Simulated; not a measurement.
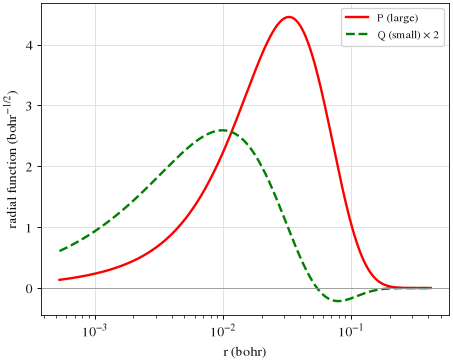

System: the americium ion Am⁸⁷⁺, configuration [He] 2s2 2p4 (open shells shared over both j by 2j + 1). Method: Dirac Kohn-Sham, BLYP, spin-unpolarised, spherical densities, finite nucleus; computed with the in-house radial solver.

```
Z 95
configuration [He] 2s2 2p4 3s0 3p0
relativity Dirac
functional b88,lyp
spin unpolarised
j_filling average
nucleus finite rms 5.9048 fm
c 137.035999084
```

The plot shows the large and small radial components of one occupied spinor.

> Which spinor (n, l, j) is it?

It is 2p1/2. The spinor has κ = 1: the large component has l = 1 and 0 radial nodes, the small one has l = 0. The small component carries 3.4 % of the norm; ⟨r⟩ = 0.0422 bohr and the eigenvalue is −32.62 keV. The nodes of P give n − l − 1 and its extent picks the shell; Q has as many nodes as P for κ < 0 and one more for κ > 0.

Time and hardware: the run behind this needed 0.04 s of wall time on one thread (processor not recorded).
